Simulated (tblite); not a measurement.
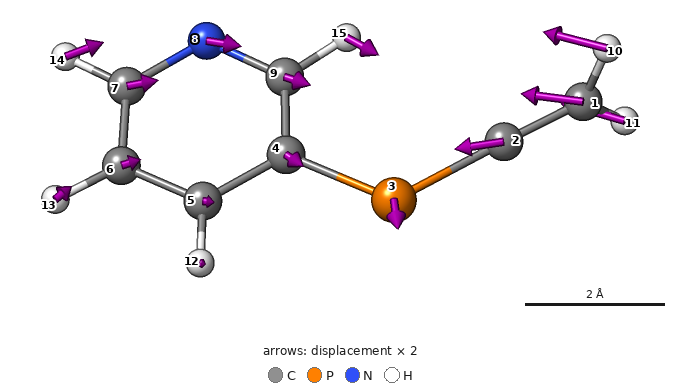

This is a relaxation of C₇H₆NP. The starting structure is drawn; purple arrows show the displacements, 2 times their true length. The two geometries are superimposed by the best rigid fit.

The picture is a ball-and-stick view, seen at a tilt.

Method: GFN2-xTB geometry optimisation, gas phase in tblite. 

**What did the optimiser do to the structure, and how much energy did it gain?**

After 43 geometry steps the energy has fallen by 23.6 kcal/mol. The largest moves after the best rigid fit, 0.52 Å, are those of H10 and H11. Largest moves by element: H 0.52 Å, C 0.47 Å, P 0.27 Å, N 0.27 Å. Near-neighbour distances that change, for instance: C2–P3 1.829 → 1.641 Å, N8–C9 1.356 → 1.316 Å, C7–N8 1.352 → 1.324 Å, C4–C9 1.371 → 1.395 Å. Bond angles that change, for instance: C2–P3–C4 120.5° → 101.0°, C1–C2–P3 178.7° → 172.5°, H10–C1–H11 119.8° → 115.6°. The run took 0.3 s on 1 thread of Arm Neoverse V1 (shared host).
